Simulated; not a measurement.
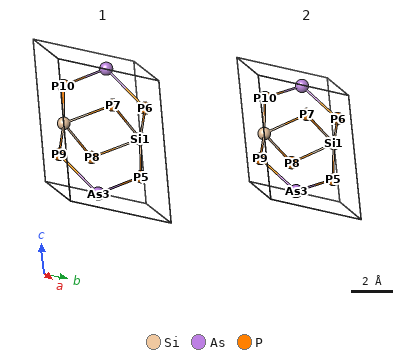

Two geometries of a crystal of SiAsP₃ (built on the CoNiO3-2 type type), drawn at one scale. One is the start of a relaxation, the other its converged end. The picture is a ball-and-stick view of the cell of the calculation, seen slightly off an axis.

Computed with an electronic-structure code, DFT, PBEsol, plane waves, PAW. (plane-wave cutoff 420 eV; k-point mesh 4 × 4 × 4; occupations fermi dirac; smearing width 0.03 eV; no spin polarisation; cell and atoms relaxed; force threshold 0.01 eV/Å; at most 120 steps)

Q: Which geometry has the lower energy?

A: Structure 2 is the relaxed one. After 10 accepted moves (12 points after the start) the energy has fallen by 573 meV per atom. The largest force component goes from 0.52 to 0.0014 eV/Å. The pressure goes from −15.65 to −0.01 GPa. The line search rejected the trial step at point 8 of the run, counted from 0. The SCF was repeated once at an unchanged geometry on a basis and grid sized afresh for the cell, which shifted the energy by 0.5 meV per atom at most. The largest moves relative to the cell, 0.12 Å, are those of Si atoms. Largest moves by element: Si 0.12 Å, P 0.10 Å, As 0.09 Å. The drawn cell changes as follows: a 6.820 → 6.006 Å (−11.9 %), b 6.820 → 6.104 Å (−10.5 %), c 7.445 → 6.512 Å (−12.5 %), α 90.4° → 91.1°, β 116.8° → 117.5°; the volume changes by −32.0 %. Among the contacts that change: As–P 2.990 → 2.591 Å, As–P 2.810 → 2.425 Å, As–P 2.956 → 2.587 Å, As–P 2.986 → 2.621 Å. Among the angles between lasting bonds that change: P–Si–P 169.7° → 163.7°, P–Si–P 86.7° → 81.1°, P–Si–P 85.8° → 80.3°. Within 0.06 Å the space group is P-1 at the start and P-1 at the end; at a tighter tolerance it can be lower.

Time and hardware: the PBEsol relaxation behind this (10 atoms in its input) took 1.9 min (wall time) on 4 threads of Arm Neoverse V1, with a peak memory of 0.78 GiB. The command was `dft run input.yaml --threads 4 --pin off --max-ram 4608MiB --backend cpu --events-out ev --progress --plain --runs-dir out`. The host was shared with other jobs. The program was a development build.
